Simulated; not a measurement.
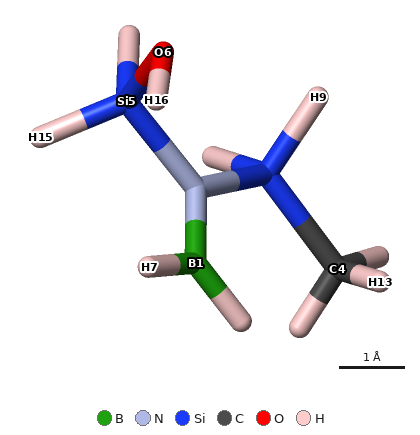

**Figure 1.** The input geometry (stick view, seen at a tilt; atoms are numbered from 1 in the order of the input).

## Molecular dynamics, with input and output: CH10BNOSi2 (part 1 of 3)

CH10BNOSi2, SMILES BN([SiH2]C)[SiH2]O, computed with RKS PBE/STO-3G.

It belongs to a series of runs on one base structure; here: dynamics from the start. Figures and captions count atoms from 1; the log counts them from 0 in places.

## The input
```yaml
crystal:
  periodic: [false, false, false]
  atoms:
    - { symbol: B, position_ang: [-1.506197, -0.255973, 0.516907] }
    - { symbol: "N", position_ang: [-0.403189, 0.25853, -0.167885] }
    - { symbol: Si, position_ang: [1.178883, -0.595161, -0.276744] }
    - { symbol: C, position_ang: [1.175565, -2.247111, 0.61184] }
    - { symbol: Si, position_ang: [-0.556591, 1.902846, -0.904043] }
    - { symbol: O, position_ang: [-0.579565, 3.125987, 0.303931] }
    - { symbol: H, position_ang: [-2.501973, 0.379144, 0.563603] }
    - { symbol: H, position_ang: [-1.462302, -1.305118, 1.051169] }
    - { symbol: H, position_ang: [2.196146, 0.28797, 0.28601] }
    - { symbol: H, position_ang: [1.483475, -0.778381, -1.692843] }
    - { symbol: H, position_ang: [2.160523, -2.732375, 0.500964] }
    - { symbol: H, position_ang: [0.413403, -2.927193, 0.198692] }
    - { symbol: H, position_ang: [0.975209, -2.127365, 1.68877] }
    - { symbol: H, position_ang: [0.631069, 2.168492, -1.703466] }
    - { symbol: H, position_ang: [-1.762243, 1.887345, -1.734665] }
    - { symbol: H, position_ang: [-1.465213, 2.935764, 0.802063] }
basis:
  gaussian: { orbitals: STO-3G }
hamiltonian:
  xc: pbe
md:
  timestep: 0.5
  n_steps: 218
  ensemble: nvt_langevin
  temperature: 1000.0
  initial_velocities: maxwell_boltzmann
  seed: 357194
  friction: 0.05
scf:
  lower_state_search: "off"
```

Command:
```bash
dft run input.yaml --threads 1 --pin off --max-ram 2048MiB --backend cpu --events-out ev --progress --plain --runs-dir out
```

## The program's output
```
Engine: dft, aarch64-unknown-linux-gnu
Functional definition: PBE
  parameter kappa = 0.804
  parameter beta = 0.06672455060314922
  exchange = pbe_x(kappa = kappa, mu = beta*pi^2/3)
  correlation = pbe_c(beta = beta)
these checks for a lower state are left out or cut short: stability, starts, cluster_reference, orbital_swaps, neighbouring_geometries, increment
673 factors; integrals over basis functions are off by at most 1.8e-5 eV
mean field evaluation 1: about -20899.8908 eV, gradient 3.4e1 eV
mean field evaluation 2: about -20895.6609 eV, gradient 5.2e1 eV
mean field evaluation 4: about -20903.6667 eV, gradient 2.0e0 eV
mean field evaluation 8: about -20903.5479 eV, gradient 7.0e-2 eV
mean field evaluation 16: about -20903.5479 eV, gradient 2.6e-6 eV
mean field -20903.54787712 eV, -768.1912155505 hartree, gradient 2.6e-6 eV, S^2 0.000000; 0 other end points of the search recorded, 0 dependent functions left out
the calculation of the forces begins
reference -20903.54790513 eV, -768.1912165797 hartree; 32, 32 occupied and 16, 16 virtual orbitals, 673 factors
md step     0: t =     0.00 fs  T =   937.5 K  F+E_penalty+E_count = -20903.54787712 eV  E_kin = 1.938900 eV  (14 SCF iters)
these checks for a lower state are left out or cut short: stability, starts, cluster_reference, orbital_swaps, neighbouring_geometries, increment
673 factors; integrals over basis functions are off by at most 1.6e-5 eV
mean field -20903.50422710 eV, -768.1896114418 hartree, gradient 1.4e-6 eV, S^2 0.000000; 0 other end points of the search recorded, 0 dependent functions left out
the calculation of the forces begins
reference -20903.50425512 eV, -768.1896124717 hartree; 32, 32 occupied and 16, 16 virtual orbitals, 673 factors
md step     1: t =     0.50 fs  T =   932.8 K  F+E_penalty+E_count = -20903.50422710 eV  E_kin = 1.929076 eV  (19 SCF iters)
[... from here on the SCF iterations and repeated set-up lines of each step are left out, up to the last step ...]
md step     2: t =     1.00 fs  T =   912.7 K  F+E_penalty+E_count = -20903.37938639 eV  E_kin = 1.887683 eV  (19 SCF iters)
md step     3: t =     1.50 fs  T =   862.4 K  F+E_penalty+E_count = -20903.20228331 eV  E_kin = 1.783597 eV  (19 SCF iters)
md step     4: t =     2.00 fs  T =   713.3 K  F+E_penalty+E_count = -20903.05459910 eV  E_kin = 1.475257 eV  (19 SCF iters)
md step     5: t =     2.50 fs  T =   813.4 K  F+E_penalty+E_count = -20902.97584504 eV  E_kin = 1.682265 eV  (19 SCF iters)
md step     6: t =     3.00 fs  T =   841.3 K  F+E_penalty+E_count = -20902.91381062 eV  E_kin = 1.739883 eV  (19 SCF iters)
md step     7: t =     3.50 fs  T =   819.9 K  F+E_penalty+E_count = -20902.83712373 eV  E_kin = 1.695659 eV  (20 SCF iters)
md step     8: t =     4.00 fs  T =   741.2 K  F+E_penalty+E_count = -20902.73483158 eV  E_kin = 1.532976 eV  (20 SCF iters)
md step     9: t =     4.50 fs  T =   748.5 K  F+E_penalty+E_count = -20902.62289145 eV  E_kin = 1.548000 eV  (20 SCF iters)
md step    10: t =     5.00 fs  T =   752.0 K  F+E_penalty+E_count = -20902.54561880 eV  E_kin = 1.555249 eV  (20 SCF iters)
md step    11: t =     5.50 fs  T =   753.4 K  F+E_penalty+E_count = -20902.49586039 eV  E_kin = 1.558224 eV  (19 SCF iters)
md step    12: t =     6.00 fs  T =   782.5 K  F+E_penalty+E_count = -20902.46694392 eV  E_kin = 1.618270 eV  (19 SCF iters)
md step    13: t =     6.50 fs  T =   926.0 K  F+E_penalty+E_count = -20902.47335583 eV  E_kin = 1.915050 eV  (19 SCF iters)
md step    14: t =     7.00 fs  T =   976.8 K  F+E_penalty+E_count = -20902.51104281 eV  E_kin = 2.020083 eV  (19 SCF iters)
md step    15: t =     7.50 fs  T =   913.2 K  F+E_penalty+E_count = -20902.57837645 eV  E_kin = 1.888723 eV  (19 SCF iters)
md step    16: t =     8.00 fs  T =   992.2 K  F+E_penalty+E_count = -20902.66049575 eV  E_kin = 2.051950 eV  (19 SCF iters)
md step    17: t =     8.50 fs  T =   979.1 K  F+E_penalty+E_count = -20902.73567262 eV  E_kin = 2.024925 eV  (19 SCF iters)
md step    18: t =     9.00 fs  T =   971.2 K  F+E_penalty+E_count = -20902.78316756 eV  E_kin = 2.008527 eV  (19 SCF iters)
md step    19: t =     9.50 fs  T =   977.3 K  F+E_penalty+E_count = -20902.78810454 eV  E_kin = 2.021216 eV  (19 SCF iters)
md step    20: t =    10.00 fs  T =   936.1 K  F+E_penalty+E_count = -20902.73886102 eV  E_kin = 1.935914 eV  (19 SCF iters)
md step    21: t =    10.50 fs  T =   873.8 K  F+E_penalty+E_count = -20902.63212000 eV  E_kin = 1.807107 eV  (19 SCF iters)
md step    22: t =    11.00 fs  T =   868.9 K  F+E_penalty+E_count = -20902.50198670 eV  E_kin = 1.797060 eV  (19 SCF iters)
md step    23: t =    11.50 fs  T =   895.6 K  F+E_penalty+E_count = -20902.40842087 eV  E_kin = 1.852223 eV  (19 SCF iters)
md step    24: t =    12.00 fs  T =   909.4 K  F+E_penalty+E_count = -20902.38055743 eV  E_kin = 1.880816 eV  (19 SCF iters)
md step    25: t =    12.50 fs  T =  1007.6 K  F+E_penalty+E_count = -20902.38839134 eV  E_kin = 2.083845 eV  (19 SCF iters)
md step    26: t =    13.00 fs  T =  1008.6 K  F+E_penalty+E_count = -20902.38789396 eV  E_kin = 2.085947 eV  (19 SCF iters)
md step    27: t =    13.50 fs  T =   938.1 K  F+E_penalty+E_count = -20902.36176926 eV  E_kin = 1.940105 eV  (19 SCF iters)
md step    28: t =    14.00 fs  T =   912.9 K  F+E_penalty+E_count = -20902.31780008 eV  E_kin = 1.887972 eV  (19 SCF iters)
md step    29: t =    14.50 fs  T =   865.8 K  F+E_penalty+E_count = -20902.27785588 eV  E_kin = 1.790704 eV  (19 SCF iters)
md step    30: t =    15.00 fs  T =   855.4 K  F+E_penalty+E_count = -20902.25047607 eV  E_kin = 1.769129 eV  (19 SCF iters)
md step    31: t =    15.50 fs  T =   933.0 K  F+E_penalty+E_count = -20902.23957811 eV  E_kin = 1.929562 eV  (19 SCF iters)
md step    32: t =    16.00 fs  T =   936.0 K  F+E_penalty+E_count = -20902.25326349 eV  E_kin = 1.935741 eV  (19 SCF iters)
md step    33: t =    16.50 fs  T =   939.7 K  F+E_penalty+E_count = -20902.29606920 eV  E_kin = 1.943438 eV  (19 SCF iters)
md step    34: t =    17.00 fs  T =   931.8 K  F+E_penalty+E_count = -20902.33780289 eV  E_kin = 1.927091 eV  (19 SCF iters)
md step    35: t =    17.50 fs  T =   878.5 K  F+E_penalty+E_count = -20902.37316655 eV  E_kin = 1.816840 eV  (19 SCF iters)
md step    36: t =    18.00 fs  T =   795.7 K  F+E_penalty+E_count = -20902.42010731 eV  E_kin = 1.645618 eV  (19 SCF iters)
md step    37: t =    18.50 fs  T =   866.5 K  F+E_penalty+E_count = -20902.47660163 eV  E_kin = 1.792013 eV  (19 SCF iters)
md step    38: t =    19.00 fs  T =   916.8 K  F+E_penalty+E_count = -20902.52665079 eV  E_kin = 1.896078 eV  (19 SCF iters)
md step    39: t =    19.50 fs  T =   925.9 K  F+E_penalty+E_count = -20902.57645487 eV  E_kin = 1.914892 eV  (19 SCF iters)
md step    40: t =    20.00 fs  T =   839.8 K  F+E_penalty+E_count = -20902.64225129 eV  E_kin = 1.736756 eV  (19 SCF iters)
md step    41: t =    20.50 fs  T =   869.3 K  F+E_penalty+E_count = -20902.71332676 eV  E_kin = 1.797890 eV  (19 SCF iters)
md step    42: t =    21.00 fs  T =   859.3 K  F+E_penalty+E_count = -20902.76866416 eV  E_kin = 1.777104 eV  (19 SCF iters)
md step    43: t =    21.50 fs  T =   951.4 K  F+E_penalty+E_count = -20902.78094078 eV  E_kin = 1.967635 eV  (19 SCF iters)
md step    44: t =    22.00 fs  T =   878.2 K  F+E_penalty+E_count = -20902.71921212 eV  E_kin = 1.816255 eV  (19 SCF iters)
md step    45: t =    22.50 fs  T =   753.1 K  F+E_penalty+E_count = -20902.58382738 eV  E_kin = 1.557605 eV  (19 SCF iters)
md step    46: t =    23.00 fs  T =   670.0 K  F+E_penalty+E_count = -20902.42873529 eV  E_kin = 1.385720 eV  (19 SCF iters)
md step    47: t =    23.50 fs  T =   723.2 K  F+E_penalty+E_count = -20902.29247122 eV  E_kin = 1.495625 eV  (19 SCF iters)
md step    48: t =    24.00 fs  T =   680.7 K  F+E_penalty+E_count = -20902.20651738 eV  E_kin = 1.407717 eV  (19 SCF iters)
md step    49: t =    24.50 fs  T =   590.1 K  F+E_penalty+E_count = -20902.18813296 eV  E_kin = 1.220336 eV  (19 SCF iters)
md step    50: t =    25.00 fs  T =   517.7 K  F+E_penalty+E_count = -20902.20131885 eV  E_kin = 1.070648 eV  (19 SCF iters)
md step    51: t =    25.50 fs  T =   475.6 K  F+E_penalty+E_count = -20902.22583388 eV  E_kin = 0.983645 eV  (19 SCF iters)
md step    52: t =    26.00 fs  T =   565.9 K  F+E_penalty+E_count = -20902.27570045 eV  E_kin = 1.170408 eV  (19 SCF iters)
md step    53: t =    26.50 fs  T =   657.0 K  F+E_penalty+E_count = -20902.33362631 eV  E_kin = 1.358868 eV  (19 SCF iters)
md step    54: t =    27.00 fs  T =   780.3 K  F+E_penalty+E_count = -20902.36242315 eV  E_kin = 1.613701 eV  (19 SCF iters)
md step    55: t =    27.50 fs  T =   869.4 K  F+E_penalty+E_count = -20902.32010434 eV  E_kin = 1.798149 eV  (19 SCF iters)
md step    56: t =    28.00 fs  T =   924.8 K  F+E_penalty+E_count = -20902.21241330 eV  E_kin = 1.912583 eV  (19 SCF iters)
md step    57: t =    28.50 fs  T =   979.2 K  F+E_penalty+E_count = -20902.10697479 eV  E_kin = 2.025149 eV  (19 SCF iters)
md step    58: t =    29.00 fs  T =   912.9 K  F+E_penalty+E_count = -20902.02204712 eV  E_kin = 1.888016 eV  (19 SCF iters)
md step    59: t =    29.50 fs  T =   897.9 K  F+E_penalty+E_count = -20901.99553217 eV  E_kin = 1.856901 eV  (19 SCF iters)
md step    60: t =    30.00 fs  T =   944.1 K  F+E_penalty+E_count = -20902.03665004 eV  E_kin = 1.952612 eV  (19 SCF iters)
md step    61: t =    30.50 fs  T =   996.4 K  F+E_penalty+E_count = -20902.10643378 eV  E_kin = 2.060653 eV  (19 SCF iters)
md step    62: t =    31.00 fs  T =   988.5 K  F+E_penalty+E_count = -20902.17411606 eV  E_kin = 2.044348 eV  (19 SCF iters)
md step    63: t =    31.50 fs  T =   952.1 K  F+E_penalty+E_count = -20902.21966604 eV  E_kin = 1.969020 eV  (19 SCF iters)
md step    64: t =    32.00 fs  T =  1025.4 K  F+E_penalty+E_count = -20902.22663888 eV  E_kin = 2.120791 eV  (20 SCF iters)
md step    65: t =    32.50 fs  T =   991.7 K  F+E_penalty+E_count = -20902.21233514 eV  E_kin = 2.051094 eV  (20 SCF iters)
md step    66: t =    33.00 fs  T =  1005.3 K  F+E_penalty+E_count = -20902.17506069 eV  E_kin = 2.079212 eV  (20 SCF iters)
md step    67: t =    33.50 fs  T =   917.9 K  F+E_penalty+E_count = -20902.11726745 eV  E_kin = 1.898354 eV  (20 SCF iters)
md step    68: t =    34.00 fs  T =   825.6 K  F+E_penalty+E_count = -20902.06819430 eV  E_kin = 1.707374 eV  (20 SCF iters)
md step    69: t =    34.50 fs  T =   881.2 K  F+E_penalty+E_count = -20902.05384014 eV  E_kin = 1.822507 eV  (20 SCF iters)
md step    70: t =    35.00 fs  T =   816.3 K  F+E_penalty+E_count = -20902.07426028 eV  E_kin = 1.688205 eV  (19 SCF iters)
md step    71: t =    35.50 fs  T =  1035.9 K  F+E_penalty+E_count = -20902.11000260 eV  E_kin = 2.142489 eV  (19 SCF iters)
md step    72: t =    36.00 fs  T =  1011.6 K  F+E_penalty+E_count = -20902.11969023 eV  E_kin = 2.092141 eV  (19 SCF iters)
md step    73: t =    36.50 fs  T =   979.6 K  F+E_penalty+E_count = -20902.08359810 eV  E_kin = 2.025973 eV  (19 SCF iters)
md step    74: t =    37.00 fs  T =   939.0 K  F+E_penalty+E_count = -20902.01076045 eV  E_kin = 1.941970 eV  (19 SCF iters)
md step    75: t =    37.50 fs  T =   891.3 K  F+E_penalty+E_count = -20901.93759564 eV  E_kin = 1.843279 eV  (19 SCF iters)
md step    76: t =    38.00 fs  T =   886.3 K  F+E_penalty+E_count = -20901.93347141 eV  E_kin = 1.832923 eV  (19 SCF iters)
md step    77: t =    38.50 fs  T =   956.6 K  F+E_penalty+E_count = -20902.01402110 eV  E_kin = 1.978424 eV  (19 SCF iters)
md step    78: t =    39.00 fs  T =   987.6 K  F+E_penalty+E_count = -20902.10091062 eV  E_kin = 2.042576 eV  (19 SCF iters)
md step    79: t =    39.50 fs  T =   888.5 K  F+E_penalty+E_count = -20902.10147200 eV  E_kin = 1.837559 eV  (19 SCF iters)
md step    80: t =    40.00 fs  T =   899.3 K  F+E_penalty+E_count = -20902.03665510 eV  E_kin = 1.859879 eV  (19 SCF iters)
md step    81: t =    40.50 fs  T =   833.2 K  F+E_penalty+E_count = -20901.95472043 eV  E_kin = 1.723205 eV  (19 SCF iters)
md step    82: t =    41.00 fs  T =   813.8 K  F+E_penalty+E_count = -20901.89113186 eV  E_kin = 1.683051 eV  (19 SCF iters)
md step    83: t =    41.50 fs  T =   872.2 K  F+E_penalty+E_count = -20901.84961483 eV  E_kin = 1.803855 eV  (19 SCF iters)
md step    84: t =    42.00 fs  T =   821.9 K  F+E_penalty+E_count = -20901.81827244 eV  E_kin = 1.699740 eV  (20 SCF iters)
md step    85: t =    42.50 fs  T =   759.0 K  F+E_penalty+E_count = -20901.78868306 eV  E_kin = 1.569677 eV  (20 SCF iters)
md step    86: t =    43.00 fs  T =   796.1 K  F+E_penalty+E_count = -20901.76898171 eV  E_kin = 1.646436 eV  (20 SCF iters)
md step    87: t =    43.50 fs  T =   889.0 K  F+E_penalty+E_count = -20901.77239479 eV  E_kin = 1.838668 eV  (20 SCF iters)
md step    88: t =    44.00 fs  T =   862.3 K  F+E_penalty+E_count = -20901.80754776 eV  E_kin = 1.783473 eV  (20 SCF iters)
md step    89: t =    44.50 fs  T =   993.0 K  F+E_penalty+E_count = -20901.86726985 eV  E_kin = 2.053583 eV  (19 SCF iters)
md step    90: t =    45.00 fs  T =  1106.7 K  F+E_penalty+E_count = -20901.93513296 eV  E_kin = 2.288856 eV  (19 SCF iters)
md step    91: t =    45.50 fs  T =  1102.0 K  F+E_penalty+E_count = -20901.99895332 eV  E_kin = 2.279095 eV  (19 SCF iters)
md step    92: t =    46.00 fs  T =  1154.4 K  F+E_penalty+E_count = -20902.05082428 eV  E_kin = 2.387554 eV  (19 SCF iters)
md step    93: t =    46.50 fs  T =  1209.6 K  F+E_penalty+E_count = -20902.08107862 eV  E_kin = 2.501630 eV  (19 SCF iters)
md step    94: t =    47.00 fs  T =  1120.0 K  F+E_penalty+E_count = -20902.04060797 eV  E_kin = 2.316320 eV  (19 SCF iters)
md step    95: t =    47.50 fs  T =   875.3 K  F+E_penalty+E_count = -20901.97496116 eV  E_kin = 1.810258 eV  (19 SCF iters)
md step    96: t =    48.00 fs  T =   825.8 K  F+E_penalty+E_count = -20901.94918960 eV  E_kin = 1.707976 eV  (19 SCF iters)
md step    97: t =    48.50 fs  T =   831.9 K  F+E_penalty+E_count = -20901.94671098 eV  E_kin = 1.720545 eV  (19 SCF iters)
md step    98: t =    49.00 fs  T =   845.3 K  F+E_penalty+E_count = -20901.91990599 eV  E_kin = 1.748181 eV  (20 SCF iters)
md step    99: t =    49.50 fs  T =   816.4 K  F+E_penalty+E_count = -20901.86185861 eV  E_kin = 1.688479 eV  (19 SCF iters)
md step   100: t =    50.00 fs  T =   747.6 K  F+E_penalty+E_count = -20901.82385928 eV  E_kin = 1.546189 eV  (20 SCF iters)
md step   101: t =    50.50 fs  T =   845.8 K  F+E_penalty+E_count = -20901.82955235 eV  E_kin = 1.749152 eV  (20 SCF iters)
md step   102: t =    51.00 fs  T =   852.4 K  F+E_penalty+E_count = -20901.87724362 eV  E_kin = 1.762885 eV  (21 SCF iters)
md step   103: t =    51.50 fs  T =   914.2 K  F+E_penalty+E_count = -20901.91520194 eV  E_kin = 1.890808 eV  (20 SCF iters)
md step   104: t =    52.00 fs  T =   954.4 K  F+E_penalty+E_count = -20901.86494679 eV  E_kin = 1.973758 eV  (20 SCF iters)
md step   105: t =    52.50 fs  T =   903.3 K  F+E_penalty+E_count = -20901.70221897 eV  E_kin = 1.868076 eV  (20 SCF iters)
md step   106: t =    53.00 fs  T =   836.9 K  F+E_penalty+E_count = -20901.46529492 eV  E_kin = 1.730835 eV  (20 SCF iters)
md step   107: t =    53.50 fs  T =   752.9 K  F+E_penalty+E_count = -20901.22441627 eV  E_kin = 1.557141 eV  (21 SCF iters)
md step   108: t =    54.00 fs  T =   620.0 K  F+E_penalty+E_count = -20901.03699943 eV  E_kin = 1.282184 eV  (21 SCF iters)
md step   109: t =    54.50 fs  T =   672.3 K  F+E_penalty+E_count = -20900.97523676 eV  E_kin = 1.390340 eV  (21 SCF iters)
md step   110: t =    55.00 fs  T =   726.6 K  F+E_penalty+E_count = -20901.09426775 eV  E_kin = 1.502648 eV  (20 SCF iters)
md step   111: t =    55.50 fs  T =   918.0 K  F+E_penalty+E_count = -20901.36712113 eV  E_kin = 1.898549 eV  (20 SCF iters)
md step   112: t =    56.00 fs  T =   995.5 K  F+E_penalty+E_count = -20901.70749494 eV  E_kin = 2.058880 eV  (20 SCF iters)
md step   113: t =    56.50 fs  T =  1094.5 K  F+E_penalty+E_count = -20902.04012337 eV  E_kin = 2.263501 eV  (19 SCF iters)
md step   114: t =    57.00 fs  T =  1341.3 K  F+E_penalty+E_count = -20902.32716504 eV  E_kin = 2.774026 eV  (19 SCF iters)
md step   115: t =    57.50 fs  T =  1396.8 K  F+E_penalty+E_count = -20902.49114141 eV  E_kin = 2.888712 eV  (19 SCF iters)
md step   116: t =    58.00 fs  T =  1325.9 K  F+E_penalty+E_count = -20902.47978513 eV  E_kin = 2.742210 eV  (19 SCF iters)
md step   117: t =    58.50 fs  T =  1282.6 K  F+E_penalty+E_count = -20902.31286497 eV  E_kin = 2.652612 eV  (19 SCF iters)
md step   118: t =    59.00 fs  T =  1183.6 K  F+E_penalty+E_count = -20902.06829589 eV  E_kin = 2.447950 eV  (19 SCF iters)
md step   119: t =    59.50 fs  T =  1022.6 K  F+E_penalty+E_count = -20901.85581552 eV  E_kin = 2.114904 eV  (19 SCF iters)
```

Timing: the PBE/STO-3G dynamics run behind this (16 atoms in its input) took 11 min (wall time) on one thread of Arm Neoverse V1, with a peak memory of 0.091 GiB. The host was shared, so the time is rough. The program was a development build.
